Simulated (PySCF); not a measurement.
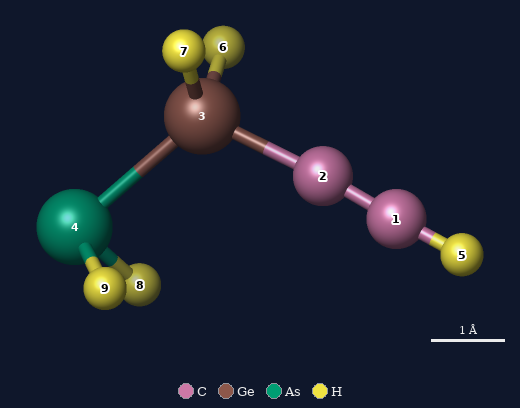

The input geometry (ball-and-stick view, seen at a tilt; atoms are numbered from 1 in the order of the input). Sticks mark near contacts.

**NMR shielding calculation of C2H5AsGe**

- system: C2H5AsGe, SMILES C#[C][GeH2][AsH2]
- method: GIAO PBE0/pcSseg-0 NMR shielding, non-relativistic, gas phase (PySCF 2.14.0)

The geometry comes from this level: GFN2-xTB. It belongs to a series of runs on one base structure; here: PBE0/pcSseg-0; grid level 1. Figures and captions count atoms from 1; the log counts them from 0 in places.

### Input file
```
{"job": {"kind": "nmr", "xc": "PBE0", "basis": "pcSseg-0", "pop": false, "grid": 1}, "charge": 0, "multiplicity": 1}
C      2.336193    -0.305081     0.039437
C      1.251188     0.208304    -0.041200
Ge    -0.519500     0.908697    -0.145573
As    -2.231731    -0.731364     0.123900
H      3.298634    -0.728896     0.102703
H     -0.565333     1.637757    -1.474446
H     -0.555887     2.016463     0.889228
H     -1.506005    -1.663946    -0.802540
H     -1.493998    -1.335942     1.283311
```

The first line tells a small driver script what to run in PySCF; the rest is the geometry in Å.

Run as:
```bash
OMP_NUM_THREADS=1 python <driver script> task.json out
```

### The program's output
```
final grid: 37472 points
cycle   1  E = -4386.2551159764  dE = -2.063e+00  |g| = 3.154e-01  |ddm| = 3.378e+00
cycle   2  E = -4386.2621420990  dE = -7.026e-03  |g| = 2.400e-01  |ddm| = 8.425e-01
cycle   3  E = -4386.2766359308  dE = -1.449e-02  |g| = 8.248e-02  |ddm| = 3.743e-01
cycle   4  E = -4386.2778153914  dE = -1.179e-03  |g| = 4.378e-02  |ddm| = 1.039e-01
cycle   5  E = -4386.2783188888  dE = -5.035e-04  |g| = 1.982e-03  |ddm| = 4.757e-02
cycle   6  E = -4386.2783202285  dE = -1.340e-06  |g| = 4.706e-04  |ddm| = 4.820e-03
cycle   7  E = -4386.2783203241  dE = -9.553e-08  |g| = 1.049e-04  |ddm| = 1.111e-03
cycle   8  E = -4386.2783203276  dE = -3.547e-09  |g| = 2.727e-05  |ddm| = 3.064e-04
cycle   9  E = -4386.2783203279  dE = -2.883e-10  |g| = 1.320e-06  |ddm| = 7.102e-05
converged SCF energy = -4386.2783203279

GIAO shielding tensors (ppm)
atom      isotropic    diamagn.    paramagn.     s11        s22        s33       span
  0 C       85.436     271.760    -186.324      3.620      4.467    248.222    244.601
  1 C      105.673     284.644    -178.971      6.254     15.844    294.921    288.667
  2 Ge    1782.270    2742.833    -960.562   1686.102   1813.825   1846.884    160.783
  3 As    2081.471    2872.355    -790.884   2025.754   2054.873   2163.787    138.033
  4 H       31.245      30.437       0.807     26.492     26.618     40.624     14.131
  5 H       28.395      27.683       0.711     20.899     23.969     40.317     19.418
  6 H       28.395      27.689       0.706     20.895     23.970     40.320     19.426
  7 H       30.953      29.410       1.543     23.288     26.128     43.445     20.157
  8 H       30.957      29.417       1.539     23.289     26.128     43.453     20.164
```

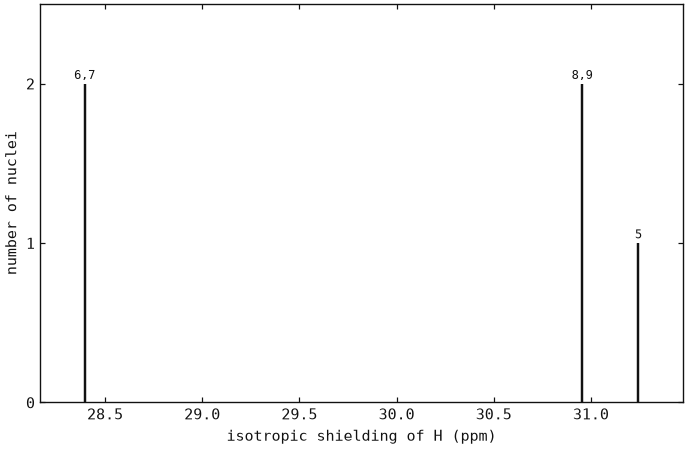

Isotropic shieldings of the hydrogen nuclei in this fixed geometry, labelled by atom number; shielding grows to the right, so chemical shift grows to the left. The least shielded is H6 (28.4 ppm), the most shielded H5 (31.2 ppm).

### Results in brief

- outcome: converged
- total energy: −4386.278320 hartree
- HOMO: −7.75 eV
- LUMO: −0.39 eV
- dipole moment: 0.96 D
- isotropic shielding, C: 85.4 to 105.7 ppm
- isotropic shielding, Ge: 1782.3 ppm
- isotropic shielding, As: 2081.5 ppm
- isotropic shielding, H: 28.4 to 31.2 ppm
- hardware: 1 CPU thread, shared host
- wall time: 3.7 s
- peak memory: 0.48 GiB

### Notes

Settings chosen away from the usual ones: PBE0/pcSseg-0; grid level 1. Spin–orbit coupling is left out, which matters for the heavy atoms.

Hardware: one thread of Arm Neoverse V2. The machine was shared with other jobs.
